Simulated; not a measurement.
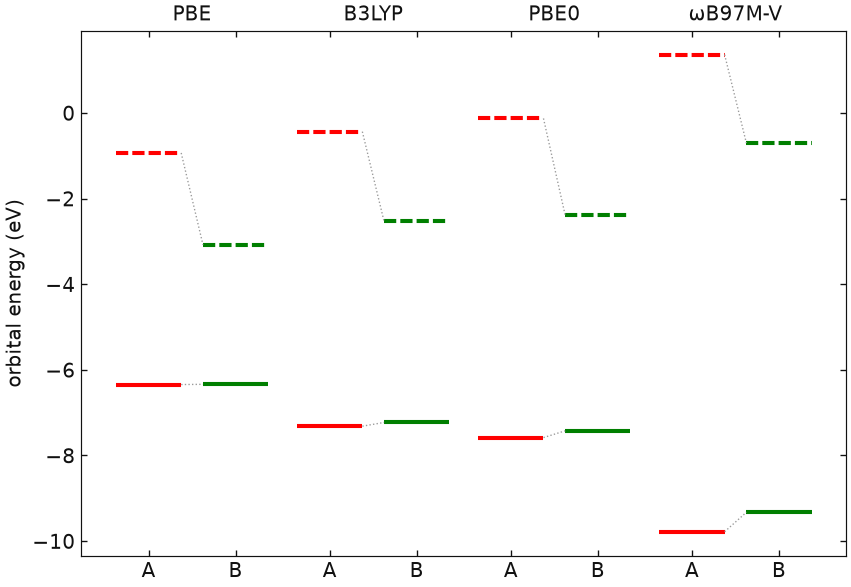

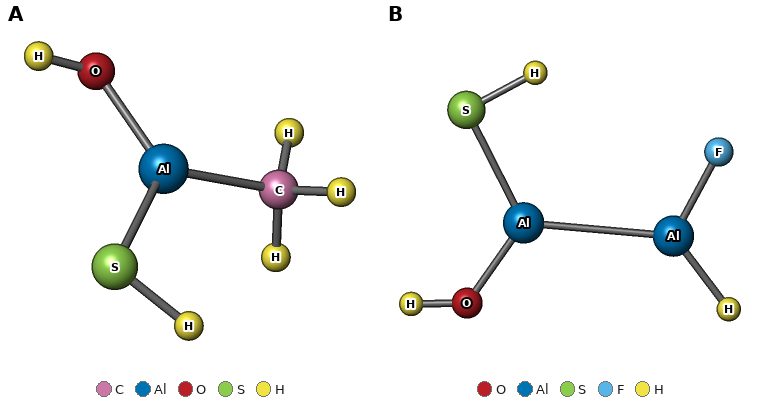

One change: A, CH₅AlOS (SMILES [CH3][Al]([OH])[SH]), becomes B, Al₂H₃SOF (SMILES [OH][Al]([SH])[AlH][F]). CH₃ on Al is replaced by AlHF (bound through Al). HOMO (solid) and LUMO (dashed) computed in def2-TZVPP at PBE0-D4/def2-TZVP geometries, both minima by their frequencies, gas phase. Empty levels above zero depend strongly on the basis.

What does the change do to HOMO and LUMO?

PBE: the HOMO hardly moves, the LUMO falls by 2.14 eV, and the separation goes from 5.41 to 3.26 eV. B3LYP: the HOMO rises by 0.09 eV, the LUMO falls by 2.10 eV, and the separation goes from 6.88 to 4.69 eV. PBE0: the HOMO rises by 0.16 eV, the LUMO falls by 2.26 eV, and the separation goes from 7.45 to 5.03 eV. ωB97M-V: the HOMO rises by 0.45 eV, the LUMO falls by 2.06 eV, and the separation goes from 11.14 to 8.63 eV.

Do the functionals agree on the effect?

They agree on the direction for both levels; the HOMO shift lies between 0.01 and 0.45 eV and the LUMO shift between −2.26 and −2.06 eV, while the separations themselves differ by up to 5.7 eV between functionals.

Known limits of this run: one conformer of each flexible molecule.
